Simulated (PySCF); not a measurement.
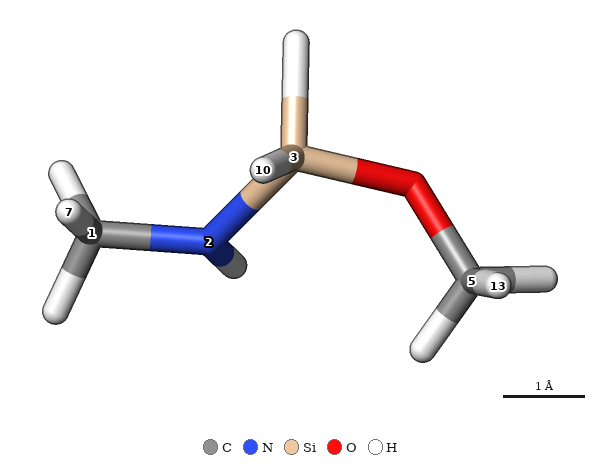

*The starting structure (stick view, seen at a tilt; atoms are numbered from 1 in the order of the input).*

# C2H9NOSi: geometry relaxation

C2H9NOSi, SMILES CN[SiH2]OC, computed with PBE0-D3(BJ)/def2-SVP geometry optimisation, gas phase (PySCF 2.14.0).

## Input file
```
{"job": {"xc": "PBE0", "basis": "def2-SVP", "d3": "d3bj", "grid": 1, "shake": 0.01, "kind": "geom"}, "charge": 0, "multiplicity": 1}
C      2.346950     0.022200    -0.473230
N      0.923290    -0.289310    -0.339200
Si    -0.087410     0.338590     0.912840
O     -1.522020    -0.290290     0.801140
C     -2.476150    -0.206440    -0.250240
H      2.964740    -0.544480     0.177680
H      2.472660     1.093190    -0.219080
H      2.665660    -0.100010    -1.514050
H      0.747580    -1.230020    -0.611160
H     -0.019230     1.790260     0.735360
H      0.200660    -0.077100     2.303660
H     -1.984470    -0.310140    -1.205920
H     -3.009820     0.778330    -0.219890
H     -3.229590    -0.989850    -0.105660
```

The first line tells a small driver script what to run in PySCF; the rest is the geometry in Å.

Run on 1 CPU thread, shared host.

Launch command:
```bash
OMP_NUM_THREADS=1 python <driver script> task.json out
```

## Log
```
step   0  E = -500.51547299  max force = 0.074709
step   1  E = -500.52668891  max force = 0.009138
step   2  E = -500.52729342  max force = 0.004130
step   3  E = -500.52791636  max force = 0.004702
step   4  E = -500.52836032  max force = 0.007869
step   5  E = -500.52900615  max force = 0.007993
step   6  E = -500.52936253  max force = 0.004162
step   7  E = -500.52957443  max force = 0.001426
step   8  E = -500.52980442  max force = 0.004601
step   9  E = -500.52998231  max force = 0.005492
step  10  E = -500.53016769  max force = 0.003727
step  11  E = -500.53035681  max force = 0.002009
step  12  E = -500.53045252  max force = 0.004186
step  13  E = -500.53055000  max force = 0.004083
step  14  E = -500.53060116  max force = 0.001718
step  15  E = -500.53062141  max force = 0.000515
step  16  E = -500.53062895  max force = 0.000749
step  17  E = -500.53064821  max force = 0.000825
step  18  E = -500.53065985  max force = 0.000562
step  19  E = -500.53066880  max force = 0.000244
optimisation converged
```

## Trajectory as extended XYZ (Å, eV, eV/Å), 16 of the 20 frames kept, from step=0 to step=19
```
14
Properties=species:S:1:pos:R:3:forces:R:3 step=0 energy=-13619.71975
C     2.3470    0.0222   -0.4732   -1.8257   1.4043  -0.6307
N     0.9233   -0.2893   -0.3392    0.8476   0.5573   0.0636
Si   -0.0874    0.3386    0.9128    2.6680   0.5022   0.3272
O    -1.5220   -0.2903    0.8011   -3.8417  -1.1940  -1.0232
C    -2.4762   -0.2064   -0.2502    0.0717   0.7117   1.2908
H     2.9647   -0.5445    0.1777    1.0262  -0.8695   0.8736
H     2.4727    1.0932   -0.2191    0.2007  -0.1723  -0.0779
H     2.6657   -0.1000   -1.5140    0.2050  -0.0720  -0.1491
H     0.7476   -1.2300   -0.6112   -0.3376  -1.0052  -0.1798
H    -0.0192    1.7903    0.7354    0.0321   0.7052   0.1003
H     0.2007   -0.0771    2.3037    0.4821   0.1514   0.3269
H    -1.9845   -0.3101   -1.2059    0.1776  -0.1411  -0.7895
H    -3.0098    0.7783   -0.2199    0.2902  -0.4335  -0.0536
H    -3.2296   -0.9899   -0.1057    0.0037  -0.1445  -0.0787
14
Properties=species:S:1:pos:R:3:forces:R:3 step=1 energy=-13620.02494
C     2.2814    0.0280   -0.4957   -0.0422   0.0179   0.2018
N     0.8948   -0.3269   -0.2902    0.0879  -0.2418  -0.0313
Si   -0.0765    0.3172    0.9885   -0.4699  -0.2538  -0.1690
O    -1.6082   -0.3431    0.8269    0.4361   0.1804   0.1664
C    -2.4367   -0.1787   -0.2875    0.0645   0.0551  -0.0419
H     2.9819   -0.5296    0.1659   -0.0357   0.1135  -0.1847
H     2.4238    1.1004   -0.2853    0.0236   0.0109  -0.0016
H     2.5876   -0.1295   -1.5416    0.0420  -0.0450  -0.0283
H     0.7043   -1.2994   -0.5276   -0.0183   0.1165   0.0728
H    -0.0531    1.8035    0.8350    0.0124   0.0654   0.0452
H     0.3284   -0.0427    2.3800   -0.0169  -0.0121   0.0118
H    -1.8843   -0.2958   -1.2396   -0.0667  -0.0098   0.0409
H    -2.9153    0.8177   -0.2915   -0.0108   0.0060  -0.0296
H    -3.2348   -0.9361   -0.2455   -0.0060  -0.0032  -0.0525
14
Properties=species:S:1:pos:R:3:forces:R:3 step=3 energy=-13620.05835
C     2.2311    0.0555   -0.5244   -0.0503   0.0647  -0.2418
N     0.9107   -0.4272   -0.2021   -0.0597   0.0702   0.1787
Si   -0.0959    0.2391    1.0381    0.2072   0.1618   0.0386
O    -1.6277   -0.3525    0.8387   -0.2121  -0.0643  -0.0639
C    -2.3883   -0.1315   -0.3172   -0.0635  -0.0156  -0.0196
H     3.0400   -0.3523    0.1057    0.0583  -0.0632   0.1198
H     2.2632    1.1523   -0.4193   -0.0087  -0.0109   0.0052
H     2.4957   -0.1682   -1.5728   -0.0237   0.0241   0.0175
H     0.7747   -1.4171   -0.3750    0.0802  -0.0852  -0.0338
H    -0.0290    1.7310    0.8904    0.0496  -0.0391  -0.0149
H     0.2556   -0.1167    2.4463   -0.0325  -0.0450  -0.0156
H    -1.8013   -0.2830   -1.2392    0.0486  -0.0007  -0.0195
H    -2.8024    0.8933   -0.3440    0.0061  -0.0035   0.0168
H    -3.2332   -0.8377   -0.3334    0.0006   0.0067   0.0326
14
Properties=species:S:1:pos:R:3:forces:R:3 step=4 energy=-13620.07043
C     2.1902    0.0738   -0.5478   -0.0199   0.0364  -0.2615
N     0.9273   -0.4821   -0.1322   -0.0969   0.0804   0.1785
Si   -0.1058    0.1948    1.0786    0.4046   0.2356   0.0875
O    -1.6431   -0.3513    0.8378   -0.3874  -0.0966  -0.1253
C    -2.3551   -0.1028   -0.3449   -0.0565  -0.0415   0.0100
H     3.0570   -0.2359    0.0607    0.0600  -0.0526   0.1314
H     2.1444    1.1741   -0.5082   -0.0029  -0.0112   0.0157
H     2.4241   -0.1947   -1.5935   -0.0414   0.0277   0.0223
H     0.8427   -1.4833   -0.2671    0.0926  -0.0797  -0.0396
H     0.0114    1.6846    0.9338    0.0327  -0.0491  -0.0223
H     0.1933   -0.1740    2.4950   -0.0362  -0.0552  -0.0244
H    -1.7415   -0.2825   -1.2441    0.0476   0.0014  -0.0222
H    -2.7246    0.9383   -0.3869    0.0040  -0.0021   0.0139
H    -3.2270   -0.7738   -0.3893   -0.0004   0.0067   0.0359
14
Properties=species:S:1:pos:R:3:forces:R:3 step=5 energy=-13620.08800
C     2.1171    0.0985   -0.5888    0.0178   0.0161  -0.1630
N     0.9649   -0.5463   -0.0122   -0.0519  -0.0040   0.1391
Si   -0.1164    0.1384    1.1468    0.4110   0.1919   0.0837
O    -1.6643   -0.3384    0.8284   -0.4005  -0.0401  -0.1501
C    -2.2982   -0.0629   -0.3934   -0.0081  -0.0564   0.0729
H     3.0581   -0.0569   -0.0296    0.0225  -0.0197   0.0670
H     1.9487    1.1855   -0.6431    0.0111  -0.0010   0.0179
H     2.2979   -0.2478   -1.6217   -0.0381   0.0262   0.0119
H     0.9737   -1.5574   -0.0908    0.0489  -0.0333  -0.0126
H     0.0838    1.6200    1.0208   -0.0244  -0.0314  -0.0168
H     0.0810   -0.2727    2.5673   -0.0027  -0.0573  -0.0332
H    -1.6481   -0.2955   -1.2545    0.0200   0.0027  -0.0249
H    -2.5974    0.9988   -0.4647   -0.0019   0.0032  -0.0049
H    -3.2077   -0.6782   -0.4725   -0.0037   0.0031   0.0129
14
Properties=species:S:1:pos:R:3:forces:R:3 step=6 energy=-13620.09770
C     2.0475    0.1139   -0.6270    0.0269   0.0254  -0.0195
N     1.0110   -0.5787    0.0983    0.0397  -0.0929   0.0603
Si   -0.1202    0.1031    1.2055    0.1895   0.0800   0.0055
O    -1.6768   -0.3186    0.8157   -0.2140   0.0370  -0.1082
C    -2.2458   -0.0348   -0.4349    0.0366  -0.0407   0.1021
H     3.0371    0.0886   -0.1302   -0.0214  -0.0129  -0.0068
H     1.7760    1.1733   -0.7514    0.0146   0.0112   0.0133
H     2.1790   -0.3044   -1.6396   -0.0177   0.0218  -0.0078
H     1.1059   -1.5885    0.0698   -0.0130   0.0082   0.0295
H     0.1281    1.5773    1.1104   -0.0646   0.0044  -0.0015
H    -0.0070   -0.3645    2.6150    0.0391  -0.0456  -0.0238
H    -1.5735   -0.3191   -1.2643   -0.0094   0.0012  -0.0183
H    -2.4848    1.0396   -0.5382   -0.0034   0.0061  -0.0158
H    -3.1835   -0.6021   -0.5375   -0.0029  -0.0032  -0.0090
14
Properties=species:S:1:pos:R:3:forces:R:3 step=8 energy=-13620.10972
C     1.9718    0.1230   -0.6634   -0.0217   0.0071   0.0795
N     1.0855   -0.5868    0.2296    0.0920  -0.0398  -0.0524
Si   -0.1182    0.0810    1.2594   -0.2366  -0.0682  -0.0866
O    -1.6852   -0.2822    0.7939    0.1875   0.0286   0.0657
C    -2.1899   -0.0135   -0.4812    0.0161   0.0193  -0.0057
H     3.0055    0.2039   -0.2743   -0.0245  -0.0213  -0.0485
H     1.6071    1.1494   -0.8200    0.0076   0.0139   0.0137
H     2.0223   -0.3542   -1.6566    0.0053   0.0100  -0.0267
H     1.2692   -1.5834    0.2720   -0.0220   0.0142   0.0486
H     0.1155    1.5572    1.2164   -0.0127   0.0241   0.0147
H    -0.0610   -0.4824    2.6338    0.0270   0.0130   0.0123
H    -1.5157   -0.3768   -1.2797   -0.0190  -0.0010   0.0032
H    -2.3526    1.0694   -0.6421    0.0012   0.0015  -0.0047
H    -3.1612   -0.5194   -0.5960   -0.0002  -0.0014  -0.0130
14
Properties=species:S:1:pos:R:3:forces:R:3 step=9 energy=-13620.11456
C     1.9248    0.1212   -0.6806   -0.0257  -0.0110   0.0561
N     1.1263   -0.5782    0.2985    0.0519  -0.0004  -0.0523
Si   -0.1199    0.0729    1.2857   -0.2824  -0.0590  -0.0862
O    -1.6810   -0.2731    0.7798    0.2435  -0.0176   0.0932
C    -2.1518   -0.0054   -0.5063   -0.0113   0.0411  -0.0547
H     2.9790    0.2411   -0.3671   -0.0027  -0.0200  -0.0339
H     1.5223    1.1328   -0.8420    0.0071   0.0110   0.0168
H     1.9211   -0.3849   -1.6614   -0.0002   0.0084  -0.0236
H     1.3539   -1.5622    0.3865    0.0003   0.0064   0.0298
H     0.0879    1.5536    1.2693    0.0137   0.0143   0.0183
H    -0.0780   -0.5301    2.6427    0.0099   0.0312   0.0224
H    -1.4770   -0.3999   -1.2898   -0.0095  -0.0039   0.0111
H    -2.2784    1.0798   -0.6869    0.0043  -0.0030   0.0054
H    -3.1360   -0.4825   -0.6363    0.0013   0.0024  -0.0022
14
Properties=species:S:1:pos:R:3:forces:R:3 step=10 energy=-13620.11961
C     1.8868    0.1155   -0.6910   -0.0265  -0.0271  -0.0047
N     1.1583   -0.5638    0.3528   -0.0087   0.0548  -0.0165
Si   -0.1244    0.0717    1.3034   -0.1916  -0.0256  -0.0474
O    -1.6715   -0.2767    0.7650    0.1754  -0.0708   0.0699
C    -2.1182   -0.0039   -0.5280   -0.0347   0.0493  -0.0743
H     2.9594    0.2350   -0.4541    0.0227  -0.0144  -0.0050
H     1.4777    1.1274   -0.8353    0.0100   0.0053   0.0174
H     1.8162   -0.3995   -1.6660   -0.0099   0.0063  -0.0091
H     1.4152   -1.5357    0.4807    0.0311  -0.0037  -0.0040
H     0.0492    1.5578    1.3029    0.0423  -0.0053   0.0110
H    -0.0823   -0.5488    2.6525   -0.0240   0.0378   0.0210
H    -1.4433   -0.4156   -1.3025    0.0056  -0.0065   0.0155
H    -2.2201    1.0830   -0.7158    0.0067  -0.0065   0.0126
H    -3.1100   -0.4611   -0.6728    0.0016   0.0065   0.0135
14
Properties=species:S:1:pos:R:3:forces:R:3 step=11 energy=-13620.12475
C     1.8541    0.1085   -0.6985   -0.0223  -0.0186  -0.0630
N     1.1855   -0.5432    0.3993   -0.0551   0.0665   0.0338
Si   -0.1320    0.0732    1.3166   -0.0001   0.0280   0.0194
O    -1.6572   -0.2958    0.7484    0.0158  -0.1033  -0.0022
C    -2.0872   -0.0077   -0.5477   -0.0453   0.0413  -0.0516
H     2.9426    0.2003   -0.5394    0.0392  -0.0083   0.0230
H     1.4631    1.1312   -0.8172    0.0119   0.0024   0.0121
H     1.7051   -0.4049   -1.6669   -0.0165   0.0068   0.0097
H     1.4685   -1.5026    0.5606    0.0411  -0.0174  -0.0280
H     0.0100    1.5638    1.3225    0.0442  -0.0176  -0.0051
H    -0.0928   -0.5442    2.6673   -0.0363   0.0261   0.0090
H    -1.4103   -0.4232   -1.3178    0.0153  -0.0076   0.0098
H    -2.1734    1.0816   -0.7284    0.0078  -0.0068   0.0118
H    -3.0827   -0.4517   -0.7071    0.0003   0.0085   0.0212
14
Properties=species:S:1:pos:R:3:forces:R:3 step=13 energy=-13620.13001
C     1.8466    0.1077   -0.6969    0.0108   0.0233  -0.0605
N     1.2104   -0.5187    0.4336   -0.0093  -0.0104   0.0590
Si   -0.1431    0.0756    1.3144    0.2099   0.0812   0.0879
O    -1.6387   -0.3478    0.7254   -0.1800  -0.0629  -0.0966
C    -2.0795   -0.0238   -0.5611   -0.0087  -0.0007   0.0344
H     2.9474    0.1039   -0.6118    0.0051  -0.0016   0.0215
H     1.5380    1.1633   -0.7581    0.0001   0.0046  -0.0005
H     1.5906   -0.3597   -1.6676   -0.0071   0.0041   0.0203
H     1.5132   -1.4705    0.6065   -0.0091  -0.0195  -0.0145
H    -0.0213    1.5682    1.2977   -0.0128  -0.0066  -0.0298
H    -0.1234   -0.4995    2.6837    0.0009  -0.0164  -0.0076
H    -1.4112   -0.4284   -1.3439    0.0002  -0.0020  -0.0112
H    -2.1560    1.0701   -0.7120    0.0041   0.0025  -0.0053
H    -3.0802   -0.4552   -0.7182   -0.0043   0.0045   0.0030
14
Properties=species:S:1:pos:R:3:forces:R:3 step=14 energy=-13620.13140
C     1.8661    0.1130   -0.6909    0.0110   0.0067  -0.0175
N     1.2058   -0.5275    0.4191    0.0108   0.0038   0.0320
Si   -0.1395    0.0750    1.3055    0.0884   0.0361   0.0351
O    -1.6438   -0.3489    0.7277   -0.0782  -0.0374  -0.0448
C    -2.0983   -0.0257   -0.5539    0.0031   0.0043   0.0288
H     2.9654    0.0976   -0.5853   -0.0063  -0.0003   0.0036
H     1.5676    1.1721   -0.7399   -0.0023  -0.0007   0.0033
H     1.6211   -0.3370   -1.6718   -0.0012   0.0006   0.0053
H     1.4955   -1.4862    0.5772   -0.0126  -0.0067  -0.0113
H    -0.0120    1.5662    1.2756   -0.0079   0.0002  -0.0184
H    -0.1189   -0.4944    2.6772   -0.0009  -0.0102  -0.0045
H    -1.4396   -0.4321   -1.3443   -0.0039  -0.0020  -0.0054
H    -2.1744    1.0681   -0.7057    0.0032   0.0029  -0.0054
H    -3.1018   -0.4551   -0.6986   -0.0032   0.0029  -0.0008
14
Properties=species:S:1:pos:R:3:forces:R:3 step=15 energy=-13620.13195
C     1.8800    0.1180   -0.6854    0.0048   0.0021   0.0137
N     1.2126   -0.5272    0.4185    0.0265   0.0006   0.0069
Si   -0.1372    0.0736    1.2978   -0.0233   0.0011  -0.0019
O    -1.6436   -0.3611    0.7232    0.0158  -0.0139   0.0012
C    -2.1117   -0.0301   -0.5509    0.0068   0.0087   0.0135
H     2.9788    0.0781   -0.5828   -0.0095   0.0024  -0.0077
H     1.6027    1.1836   -0.7141   -0.0023   0.0003  -0.0040
H     1.6211   -0.3106   -1.6720    0.0050  -0.0036  -0.0036
H     1.4956   -1.4894    0.5680   -0.0166  -0.0008  -0.0068
H    -0.0175    1.5648    1.2520   -0.0024   0.0030  -0.0047
H    -0.1187   -0.4896    2.6719    0.0005  -0.0018   0.0002
H    -1.4684   -0.4410   -1.3518   -0.0056  -0.0021   0.0001
H    -2.1788    1.0649   -0.6998    0.0027   0.0017  -0.0036
H    -3.1216   -0.4487   -0.6827   -0.0025   0.0024  -0.0033
14
Properties=species:S:1:pos:R:3:forces:R:3 step=16 energy=-13620.13216
C     1.8819    0.1199   -0.6844   -0.0022  -0.0042   0.0127
N     1.2164   -0.5259    0.4205    0.0229   0.0042   0.0031
Si   -0.1370    0.0715    1.2967   -0.0385  -0.0029  -0.0099
O    -1.6425   -0.3678    0.7213    0.0314  -0.0086   0.0092
C    -2.1132   -0.0307   -0.5500    0.0026   0.0096   0.0036
H     2.9807    0.0781   -0.5847   -0.0033   0.0030  -0.0047
H     1.6061    1.1858   -0.7115   -0.0031  -0.0012  -0.0023
H     1.6203   -0.3076   -1.6709    0.0042  -0.0024  -0.0042
H     1.4979   -1.4889    0.5676   -0.0124  -0.0016  -0.0065
H    -0.0218    1.5630    1.2467   -0.0023   0.0021   0.0008
H    -0.1198   -0.4912    2.6710    0.0034   0.0011   0.0009
H    -1.4762   -0.4444   -1.3546   -0.0041  -0.0023   0.0007
H    -2.1729    1.0651   -0.6969    0.0027   0.0006  -0.0022
H    -3.1267   -0.4416   -0.6791   -0.0014   0.0026  -0.0012
14
Properties=species:S:1:pos:R:3:forces:R:3 step=18 energy=-13620.13300
C     1.8795    0.1253   -0.6845   -0.0101  -0.0075  -0.0074
N     1.2330   -0.5192    0.4323   -0.0067   0.0003  -0.0051
Si   -0.1370    0.0589    1.2966   -0.0226  -0.0025  -0.0073
O    -1.6346   -0.3957    0.7122    0.0289   0.0028   0.0032
C    -2.1100   -0.0284   -0.5487   -0.0126   0.0038  -0.0153
H     2.9793    0.1008   -0.5948    0.0105   0.0024   0.0059
H     1.5871    1.1865   -0.7203   -0.0008  -0.0006   0.0009
H     1.6171   -0.3161   -1.6649   -0.0015   0.0015   0.0015
H     1.5137   -1.4836    0.5720    0.0047  -0.0030   0.0011
H    -0.0437    1.5520    1.2435    0.0000  -0.0017   0.0099
H    -0.1201   -0.5077    2.6691    0.0049   0.0052   0.0024
H    -1.5027   -0.4608   -1.3663    0.0018  -0.0020   0.0025
H    -2.1275    1.0701   -0.6873    0.0024  -0.0015   0.0023
H    -3.1411   -0.3969   -0.6673    0.0009   0.0028   0.0051
14
Properties=species:S:1:pos:R:3:forces:R:3 step=19 energy=-13620.13324
C     1.8766    0.1257   -0.6861   -0.0014  -0.0003  -0.0056
N     1.2361   -0.5185    0.4341   -0.0126  -0.0059  -0.0066
Si   -0.1367    0.0546    1.2976    0.0024   0.0021   0.0032
O    -1.6319   -0.4005    0.7098    0.0069   0.0018  -0.0073
C    -2.1080   -0.0260   -0.5491   -0.0075  -0.0014  -0.0036
H     2.9768    0.1132   -0.5959    0.0037   0.0002   0.0030
H     1.5736    1.1838   -0.7279    0.0006   0.0000   0.0007
H     1.6187   -0.3235   -1.6641   -0.0017   0.0008   0.0021
H     1.5183   -1.4828    0.5726    0.0062   0.0010   0.0040
H    -0.0473    1.5481    1.2507    0.0007  -0.0010   0.0047
H    -0.1179   -0.5151    2.6689    0.0007   0.0014   0.0007
H    -1.5108   -0.4677   -1.3690    0.0007  -0.0008   0.0012
H    -2.1094    1.0727   -0.6876    0.0015   0.0000   0.0007
H    -3.1450   -0.3788   -0.6623   -0.0002   0.0021   0.0027
```

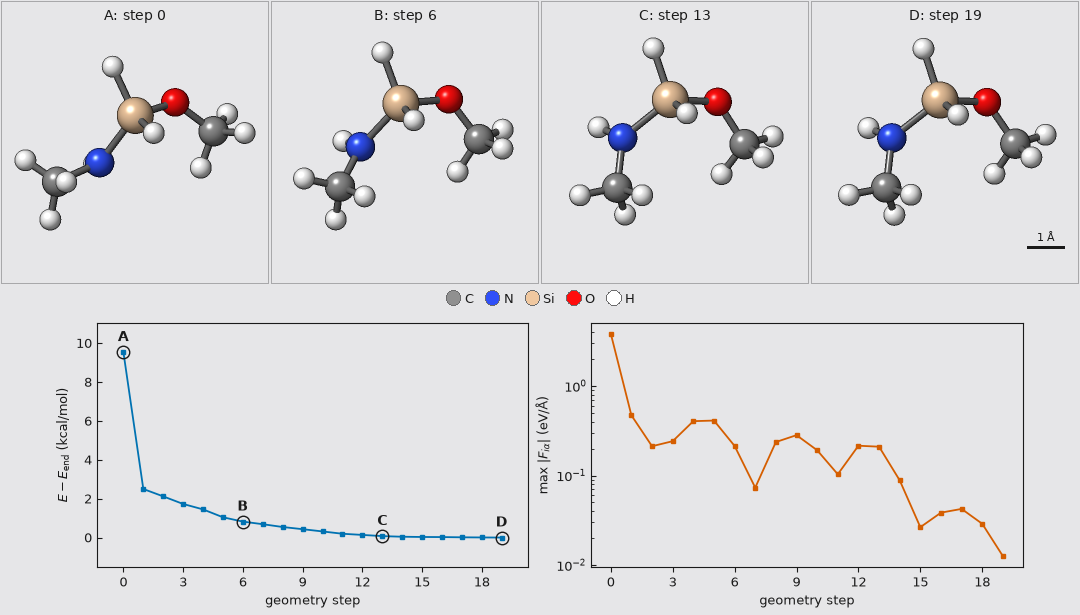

*Frames of the relaxation (ball-and-stick view, seen at a tilt) above the curves, on which the letters mark them (steps are counted from 0).*

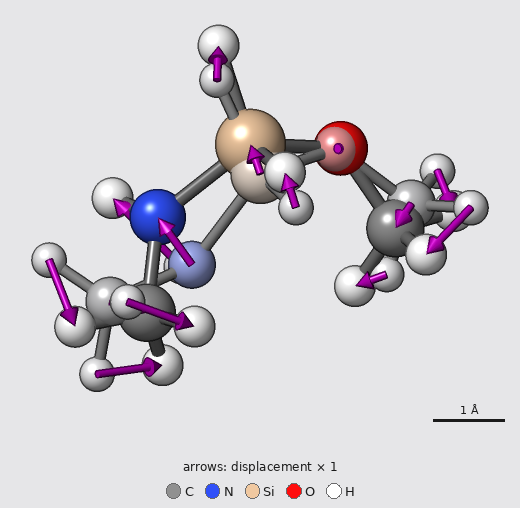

*Start (faint) and end (solid) with the displacements as pink arrows, at true length (ball-and-stick view, seen at a tilt). The two geometries are laid on each other by the best rigid fit.*

H9 moves most after the best rigid fit: 1.43 Å. By element the largest moves are H 1.43 Å, N 0.84 Å, C 0.57 Å, Si 0.46 Å, O 0.13 Å. Among the contacts that change: Si3–O4 1.570 → 1.670 Å, C1–H6 1.061 → 1.104 Å, Si3–H10 1.464 → 1.497 Å, C5–H12 1.080 → 1.106 Å. Among the angles that change: N2–Si3–H11 117.7° → 109.0°, O4–Si3–H10 115.5° → 108.3°, N2–Si3–O4 109.7° → 116.6°. After 19 geometry steps the energy has fallen by 9.54 kcal/mol. Largest force component: 3.8 eV/Å at the start, 0.013 eV/Å at the end. (Atoms are counted from 1 in the order of the input.)

## Summary

- outcome: converged
- total energy: −500.530669 hartree
- dipole moment: 1.95 D
- point group: C1
- wall time: 1.7 min
- peak memory: 0.51 GiB

Hardware used: one thread of Arm Neoverse V1. The machine was shared with other jobs.
